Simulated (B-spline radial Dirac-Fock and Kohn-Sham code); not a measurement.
No²⁺. The calculation used Dirac–Fock ΔSCF energies in intermediate coupling of the two holes, Coulomb rates, valence shells as spectators (a B-spline radial atomic code).

Predict the main features of the following plot. The Auger multiplet of an M4 hole with both final holes in N67, lines labelled by the leading pair of holes and J, as sticks. Kinetic energies count from the vacuum level; very weak lines are left out. Lines are named by their largest jj component, which in light atoms can differ from the customary names.

The strongest line is M4-N6N7 J=6 at 3.6916 keV (51 % of the multiplet), followed by M4-N6N6 J=4 at 3.6805 keV (21 %), M4-N6N7 J=5 at 3.7020 keV (11 %), M4-N6N7 J=4 at 3.6998 keV (7.4 %). The lines shown span 3.661 keV to 3.702 keV.

Here it is:

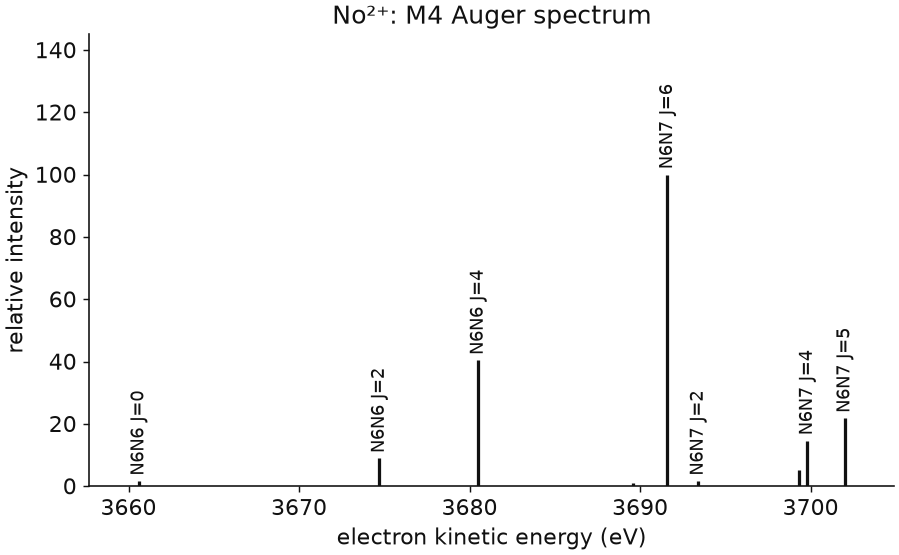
